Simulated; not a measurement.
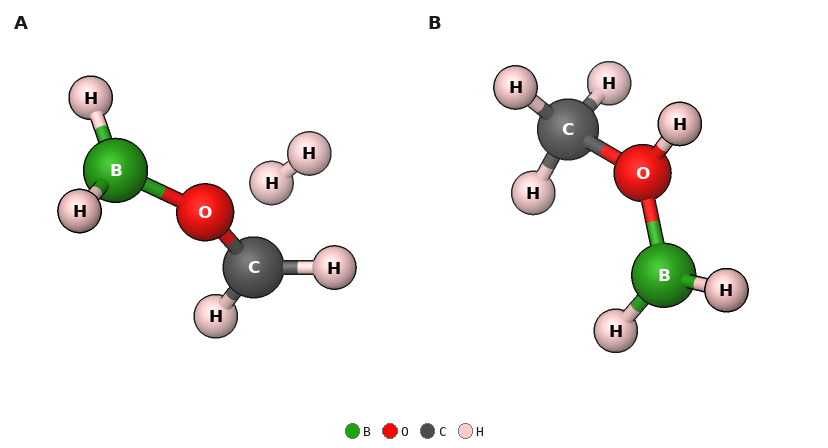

2 stationary structures of one formula. Charge +1, singlet. Geometries: PBE0-D4/def2-TZVP. Electronic energies: RHF-CCSD(T) (frozen core)/def2-TZVPP, without zero-point energy. No frequency run is at hand to confirm each as a minimum. Each is one conformer, not always the lowest.

Which structure is the most stable?

Answer. B is lowest; A lies 44.1 kcal/mol above it.

Give E(B) − E(A) in kcal/mol at these levels too: PBE-D4/def2-TZVPP; ωB97M-V/def2-TZVPP; PBE0-D4/def2-TZVP; B3LYP-D4/def2-TZVPP; RHF-CCSD(T) (frozen core)/def2-TZVPP; PBE0-D4/def2-TZVPP; r2SCAN-D4/def2-TZVPP.

```
                               level  E(B) − E(A) (kcal/mol)
                   PBE-D4/def2-TZVPP                   −39.9
                  ωB97M-V/def2-TZVPP                   −43.8
                   PBE0-D4/def2-TZVP                   −43.9
                 B3LYP-D4/def2-TZVPP                   −40.3
RHF-CCSD(T) (frozen core)/def2-TZVPP                   −44.1
                  PBE0-D4/def2-TZVPP                   −44.7
                r2SCAN-D4/def2-TZVPP                   −42.1
```

Cost: 14 timed runs behind this (inputs of 9 atoms) took 1.2 to 34 s of wall time each (median 2.3 s), on 2 threads of Arm Neoverse V2. Of these: PBE-D4/def2-TZVPP (2 runs), 1.2 s each; PBE0-D4/def2-TZVP, 34 s. This isn't a like-for-like benchmark. The hosts were shared, so the times are rough. The program was a development build.
